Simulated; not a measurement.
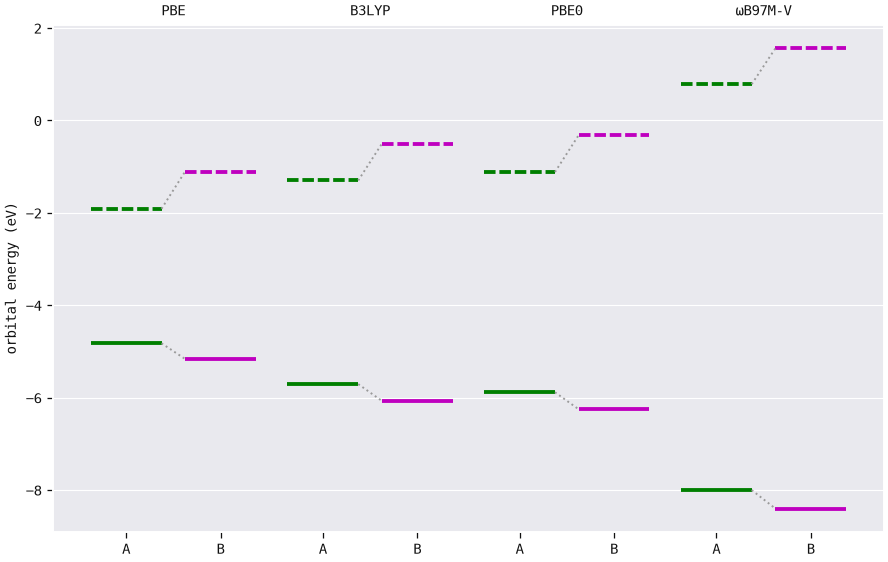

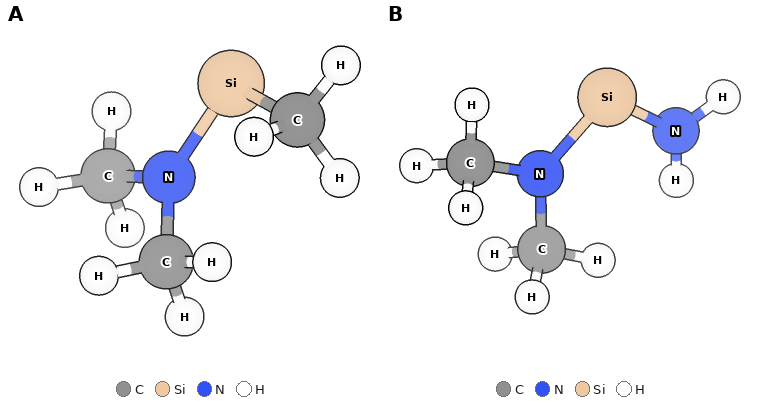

One change: A, C₃H₉NSi (SMILES C[Si]N(C)C), becomes B, C₂H₈N₂Si (SMILES CN(C)[Si]N). CH₃ on Si is replaced by NH₂. HOMO (solid) and LUMO (dashed) computed in def2-TZVPP at PBE0-D4/def2-TZVP geometries, both minima by their frequencies, gas phase. Empty levels above zero depend strongly on the basis.

### What does the change do to HOMO and LUMO?

PBE: the HOMO falls by 0.34 eV, the LUMO rises by 0.81 eV, and the separation goes from 2.91 to 4.06 eV. B3LYP: the HOMO falls by 0.36 eV, the LUMO rises by 0.79 eV, and the separation goes from 4.41 to 5.57 eV. PBE0: the HOMO falls by 0.37 eV, the LUMO rises by 0.80 eV, and the separation goes from 4.77 to 5.93 eV. ωB97M-V: the HOMO falls by 0.40 eV, the LUMO rises by 0.77 eV, and the separation goes from 8.79 to 9.96 eV.

### Do the functionals agree on the effect?

They agree on the direction for both levels; the HOMO shift lies between −0.40 and −0.34 eV and the LUMO shift between 0.77 and 0.81 eV, while the separations themselves differ by up to 5.9 eV between functionals.

Known limits of this run: one conformer of each flexible molecule.
